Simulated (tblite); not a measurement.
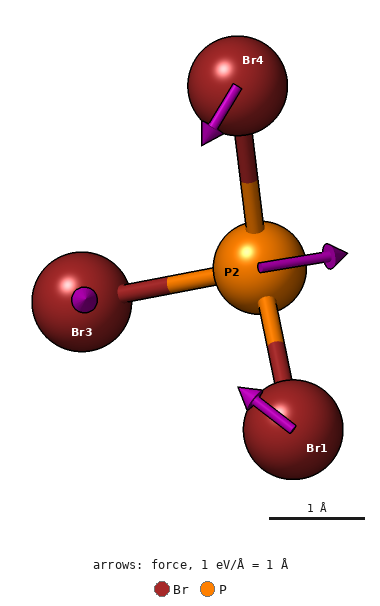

Starting geometry of PBr3 with the computed forces as purple arrows. A ball-and-stick model, seen from a free direction.

Computed with GFN2-xTB geometry optimisation, gas phase (tblite). 

What follows when this structure is relaxed?

Answer. It isn't relaxed: the largest force vector, on P2, is 1.08 eV/Å. The atoms end up moving mostly along the starting forces (cosine between the two patterns 0.98). The largest moves after the best rigid fit, 0.19 Å, are those of P2 and Br3. By element the largest moves are P 0.19 Å, Br 0.19 Å. Some distances before and after: Br1–P2 2.276 → 2.224 Å, P2–Br3 2.264 → 2.223 Å. Among the angles between lasting bonds that change: Br1–P2–Br3 110.8° → 100.9°, Br3–P2–Br4 109.5° → 100.9°, Br1–P2–Br4 107.7° → 100.9°. Over 12 geometry steps the energy falls by 30.4 kJ/mol. Cost: 0.05 s on 1 thread of Arm Neoverse V2 (shared host).
